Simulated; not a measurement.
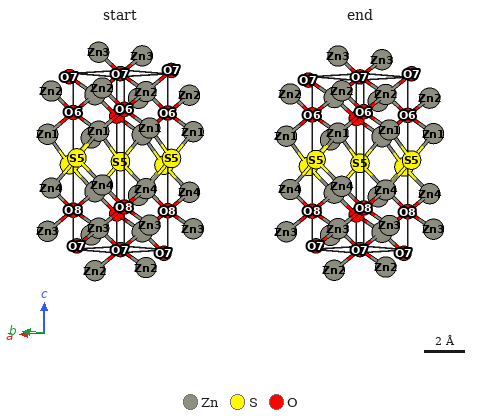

The structure of solid Zn4SO3 (a generated structure, set up in P-4m2) before (left) and after (right) a relaxation, at one scale.

Style: ball-and-stick. Shown: the cell of the calculation, from a free direction.

Level of theory: DFT PBE, scalar-relativistic, plane waves, PAW. Settings: plane-wave cutoff 420 eV; k-point mesh 10 × 10 × 4; occupations gaussian; smearing width 0.01 eV; no spin polarisation; cell relaxed at fixed volume; force threshold 0.01 eV/Å; at most 30 steps.

### What changed between the two?

The largest moves relative to the cell, 0.014 Å, are those of Zn1 and Zn4. Zn1 goes along +c. Largest moves by element: Zn 0.014 Å, O 0.011 Å. S stays in place. The drawn cell changes at constant volume: a = b 3.383 → 3.415 Å (+1.0 %), c 8.896 → 8.727 Å (−1.9 %). The space group stays P-4m2 (No. 115). Over 3 accepted moves (5 points after the start) the energy falls by 0.6 meV per atom. Largest force component: 0.035 eV/Å at the start, 0.0048 eV/Å at the end. The pressure goes from 12.38 to 11.94 GPa. The line search rejected the trial step at point 3 of the run. At 1 point the geometry stayed and the basis and grid were re-selected for the new cell (energy shift of 0.1 meV per atom at most each time).

The PBE fixed-volume relaxation behind this (8 atoms in its input) took 22 s on 4 threads of Intel Xeon 6975P-C (Granite Rapids), with a peak memory of 0.6 GiB. Launch command: `dft run input.yaml --threads 4 --pin off --max-ram 8192MiB --backend cpu --events-out ev --progress --plain --runs-dir out`. The host was shared, so the time is rough. The program was a development build.
